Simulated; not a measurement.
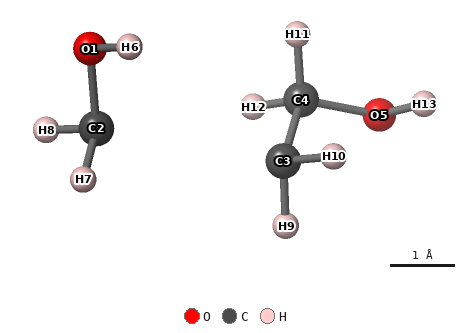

The structure (ball-and-stick view, seen at a tilt; atoms are numbered from 1 in the order of the input). Sticks are drawn by distance; a stretched bond gets none, so the picture shows separate pieces.

Run report: C₃H₈O₂, single-point calculation

- system: C₃H₈O₂ (1,3-propanediol)
- method: RPA (PBE)/def2-SVP, RKS

A bond length was changed on purpose from its optimised value.

What the program printed:
```
Functional definition: PBE
  name "PBE"
  parameter kappa = 0.804
  parameter beta = 0.06672455060314922
  exchange = pbe_x(kappa = kappa, mu = beta*pi^2/3)
  correlation = pbe_c(beta = beta)
2646 factors; integrals over basis functions are off by at most 6.5e-8 eV
mean field evaluation 1: about -7299.5968 eV, gradient 7.6e1 eV
mean field evaluation 2: about -7299.5901 eV, gradient 7.6e1 eV
mean field evaluation 4: about -7297.1556 eV, gradient 7.9e1 eV
mean field evaluation 8: about -7315.6860 eV, gradient 1.1e1 eV
mean field evaluation 16: about -7316.1942 eV, gradient 5.8e-2 eV
mean field evaluation 32: about -7244.0830 eV, gradient 1.1e2 eV
mean field evaluation 64: about -7288.1355 eV, gradient 2.5e1 eV
mean field -7316.19424982 eV, -268.8651795861 hartree, gradient 7.9e-8 eV, S^2 0.000000; 1 other end points of the search recorded, 0 dependent functions left out; unrestricted orbitals would lower it
unrestricted determinant -7282.77186593 eV, -267.6369296327 hartree, S^2 0.9864
5 core orbitals not correlated: weight in the atoms' cores, before any rotation towards them, 1.000 or more for the frozen orbitals, at most 0.000 for the correlated occupied ones
reference -7278.17269819 eV, -267.4679133357 hartree; 16, 16 occupied and 89, 89 virtual orbitals, 2646 factors
Total energy: -7315.20914920 eV, -268.8289778062 hartree
```

The run was set up as follows.

The input:
```yaml
crystal:
  periodic: [false, false, false]
  atoms:
    - symbol: O
      position_ang: [-2.715568, -0.620958, 2.554557]
    - symbol: C
      position_ang: [-1.334568, -0.878998, 2.717417]
    - symbol: C
      position_ang: [0.526130, 0.253050, 0.188020]
    - symbol: C
      position_ang: [0.198030, -0.412790, -1.135130]
    - symbol: O
      position_ang: [1.011020, 0.045840, -2.196220]
    - symbol: H
      position_ang: [-2.848748, 0.329992, 2.579717]
    - symbol: H
      position_ang: [-0.968258, -0.464808, 3.665927]
    - symbol: H
      position_ang: [-1.246888, -1.966988, 2.787877]
    - symbol: H
      position_ang: [1.584880, 0.091560, 0.416950]
    - symbol: H
      position_ang: [0.389740, 1.340160, 0.097900]
    - symbol: H
      position_ang: [-0.866850, -0.287680, -1.364810]
    - symbol: H
      position_ang: [0.386640, -1.487450, -1.061070]
    - symbol: H
      position_ang: [0.809710, 0.971640, -2.352680]
basis:
  gaussian:
    orbitals: def2-SVP
hamiltonian:
  xc: pbe
correlation:
  method: rpa
  frozen_orbitals: {C: 1, H: 0, O: 1}
accuracy: high
```

Command:
```bash
dft run job.yaml --threads 1 --pin off --max-ram 3480MiB --events-out events.jsonl --progress --plain --runs-dir runs
```

Results in brief:

```tsv
quantity	value
outcome	converged
total energy	−268.828978 hartree
SCF energy	−268.865180 hartree
correlation energy	−1.361064 hartree
basis functions	110
SCF solution under orbital rotations	stable within restricted orbitals
hardware	1 thread of Arm Neoverse V1, 24 GiB of memory available, shared host
wall time	28 s
peak memory	0.58 GiB
```
